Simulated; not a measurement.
CH$_{5}$AlBNO (SMILES N[BH][Al]1[CH2][O]1)

| atom | x (Å) | y (Å) | z (Å) |
| --- | --- | --- | --- |
| N | -1.7335 | -1.6815 | 0.2633 |
| B | -0.3974 | -1.4116 | 0.5086 |
| Al | 0.5513 | 0.4011 | -0.0414 |
| C | 1.4266 | 2.0658 | -0.2732 |
| O | 1.1458 | 1.2091 | -1.4389 |
| H | -2.1678 | -2.5484 | 0.5401 |
| H | -2.3672 | -1.0628 | -0.2136 |
| H | 0.2301 | -2.2588 | 1.0819 |
| H | 0.9001 | 3.0208 | -0.3156 |
| H | 2.4949 | 2.2152 | -0.1084 |

Geometry: PBE0-D4/def2-TZVP.

Theory: RKS PBE0-D4/def2-TZVPP.

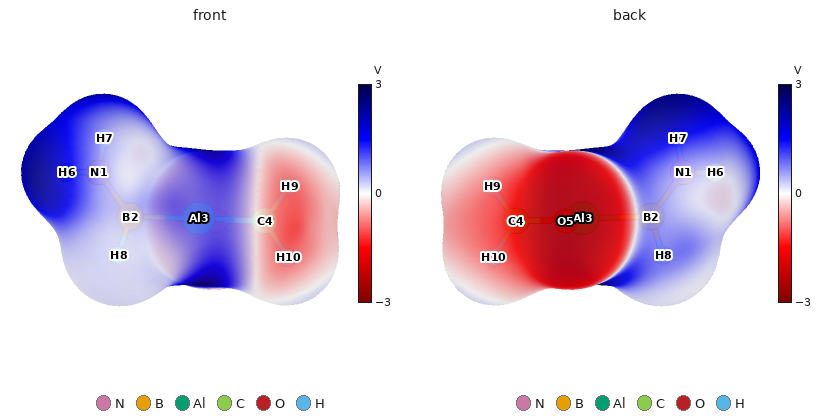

Figure 1. The electrostatic potential painted on the density surface at 0.002 e/bohr³, seen from the front and from behind; the colour scale runs from red (negative) to blue (positive).

Which sites attract a positive test charge, and which a negative one?

A positive charge is drawn to the negative regions and a negative charge to the positive ones. The most negative region (about −2.2 V) lies over O5, the most positive (about +2.7 V) over Al3. O5 is a likely acceptor of a hydrogen bond.

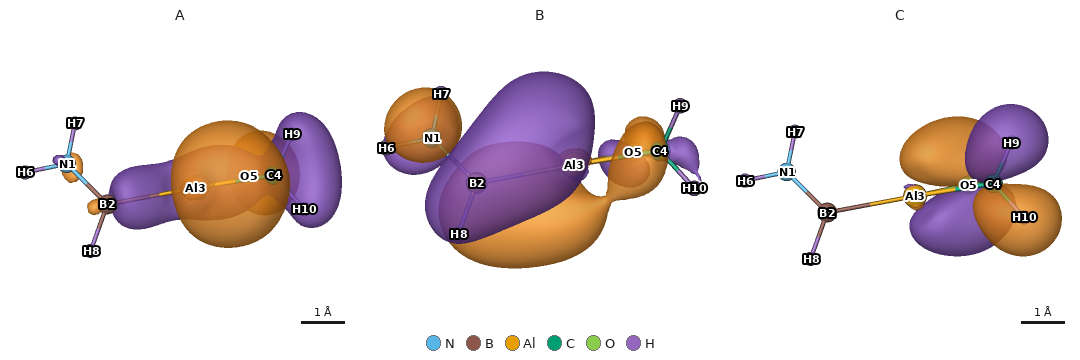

Figure 2. Three frontier orbitals at ±0.08 Å⁻³ᐟ² (orange and purple are the two phases), in no order.

Order the three orbitals by energy and name them.

C is the HOMO−1 (−7.24 eV). By Hirshfeld shares it lies mainly on O5 (about 65 %), C4 (about 15 %), H10 (about 5 %) and H9 (about 5 %). A is the HOMO (−5.89 eV). It lies mainly on C4 (about 35 %), O5 (about 30 %) and Al3 (about 25 %). B is the LUMO (−1.42 eV). By Hirshfeld shares it lies mainly on Al3 (about 35 %), B2 (about 35 %) and N1 (about 10 %).

What is the HOMO–LUMO gap?

4.47 eV between the orbital energies.

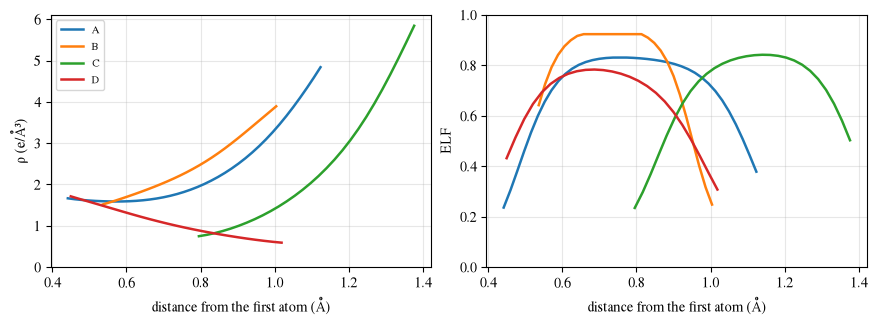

Figure 3. Total electron density and electron localisation function along straight lines between neighbouring atoms. The curves leave out the atomic cores.

Which curve belongs to which contact (Al–O, B–N, C–Al and C–O)? The first atom named is at distance zero.

Curve A: C–O (1.47 Å): the density is about 1.8 e/Å³ at the midpoint, with its minimum of 1.6 e/Å³ about 0.6 Å from C; the ELF peaks at about 0.85 between the atoms; a shared but strongly polarised pair. Curve B: B–N (1.38 Å): the density is about 2 e/Å³ at the midpoint; the ELF peaks at about 0.90 between the atoms; a short, strongly polar bond. Curve C: Al–O (1.72 Å): ρ is about 0.87 e/Å³ halfway; the ELF peaks at about 0.85 in the valence shell of O, 0.6 Å from its nucleus, and is about 0.45 at the midpoint. Curve D: C–Al (1.90 Å): the density is about 0.66 e/Å³ at the midpoint; the ELF peaks at about 0.80 in the valence shell of C, 0.7 Å from its nucleus, and is about 0.50 at the midpoint.

Run time: a run of the PBE0-D4/def2-TZVPP single point behind this (10 atoms in its input) took 4.6 s on 2 threads of Arm Neoverse V1. The command was `dft run in.yaml --threads 2 --pin off --events-out ev --progress --plain --max-ram 4352MiB`. The host was shared, so the time is rough. The program was a development build.
